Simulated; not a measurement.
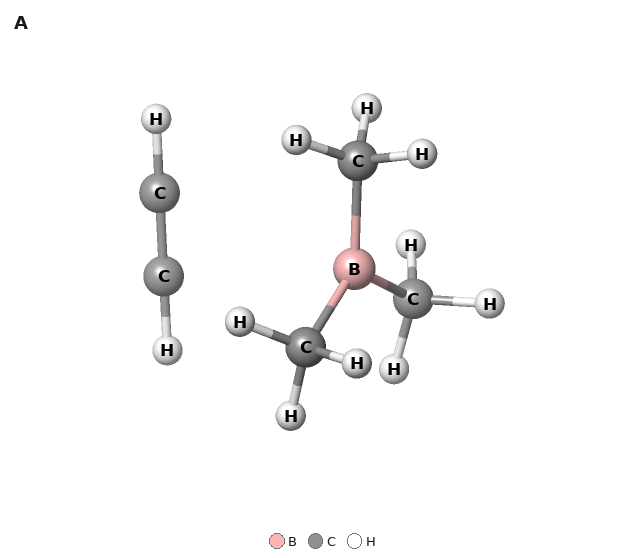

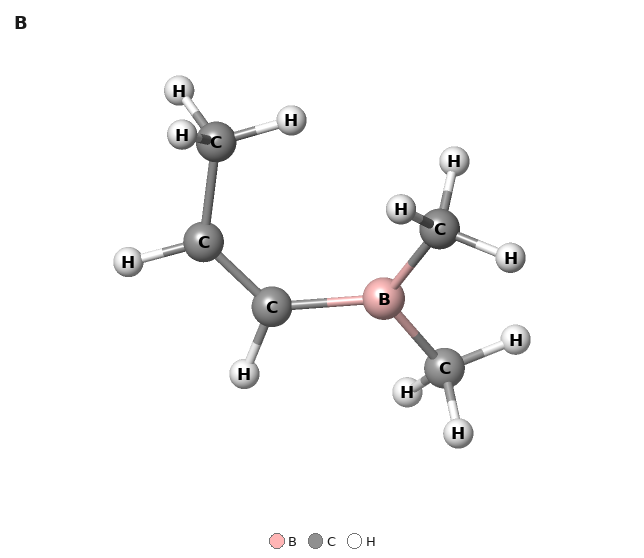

2 stationary structures of one formula. Geometries: PBE0-D4/def2-TZVP. Electronic energies: PBE-QIDH (frozen core)/def2-TZVPP, without zero-point energy. Each is one conformer, not always the lowest.

Question: Which structure is the most stable?

Answer: B is lowest (a minimum); A lies 178.1 kJ/mol above it (a saddle point of order 1).

Timing: of two timed runs behind this, the shorter took 2 s of wall time and the longer 2.1 s, on one NVIDIA H100 GPU, with 4 threads of AMD EPYC 7R13. Shared hosts and GPUs; development build.
